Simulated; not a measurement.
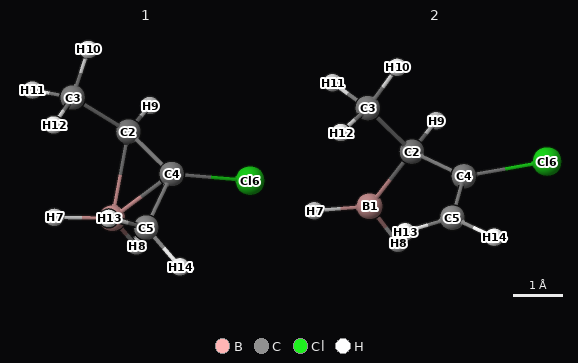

Two geometries of C₄H₈BCl, drawn at one scale. One is the start of a relaxation, the other its converged end. The picture is a ball-and-stick view, seen from a free direction.

Method: RKS PBE0/def2-SVP. Set-up: no spin polarisation; force threshold 0.02 eV/Å; at most 50 steps.

Q: Which of the two is the end point?

A: Structure 1 is the relaxed one. The run was meant to prepare an end point of a later path (hydrogen shift) calculation, from a guessed geometry; whether the relaxed structure still is that end point isn't judged here. The atom that moves furthest after the best rigid fit is H14 (1.14 Å). By element the largest moves are H 1.14 Å, B 0.98 Å, C 0.60 Å, Cl 0.55 Å. Among the contacts that change: B1–C5 3.201 → 1.723 Å, B1–C4 2.615 → 1.736 Å, B1–C2 1.616 → 1.823 Å, C2–C4 1.471 → 1.408 Å. New bonds form, among them: B1–C5 (3.20 → 1.72 Å). Among the angles between lasting bonds that change: B1–C2–C4 115.7° → 63.5°, C2–B1–H7 120.8° → 98.8°, C3–C2–C4 108.6° → 124.4°. The energy falls by 17.9 kcal/mol in 26 geometry steps. Largest force component: 3.1 eV/Å at the start, 0.013 eV/Å at the end. The run took 2.5 min on 2 threads of Intel(R) Xeon(R) Platinum 8259CL CPU @ 2.50GHz (Skylake/Cascade Lake), on a shared host, peak memory 0.35 GiB.
